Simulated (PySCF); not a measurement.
```xyz
15
charge 0, multiplicity 1
C     1.3970   -1.9627    1.5756
C     1.5749   -1.7173    0.2679
C     1.0581   -0.5804   -0.5163
C     0.5894    0.3139   -1.1584
C    -0.2097    1.3244   -1.8365
S    -1.1811    2.2697   -0.5741
C    -1.4001    1.0265    0.6866
H     0.9201   -1.1432    2.1784
H     1.8586   -2.8183    2.0548
H     2.0506   -2.4357   -0.4092
H    -0.9161    0.9372   -2.5932
H     0.3875    2.1098   -2.4346
H    -0.4129    0.7976    1.1482
H    -1.9305    0.0728    0.3954
H    -2.0563    1.5041    1.4500
```

Geometry: a frame of a GFN2-xTB molecular-dynamics simulation, not a minimum.

Work out the structure from the coordinates.

It has 15 atoms: 6 carbon, 8 hydrogen and 1 sulfur (C6H8S). Its SMILES string is `C=CC#CCSC`. It has no ring. Among its groups: alkene, alkyne, thioether. Coordination, clear cases only: 2 C trigonal planar; 1 C linear; 2 C tetrahedral; 1 S bent.

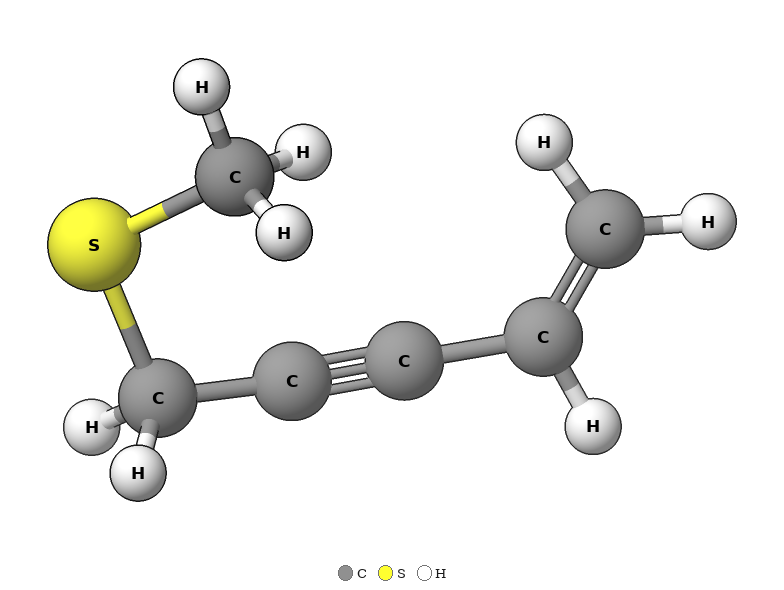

Timing: the PBE0/pcSseg-1 NMR shielding run behind this (15 atoms in its input) took 52 s of wall time on one thread (processor not recorded).
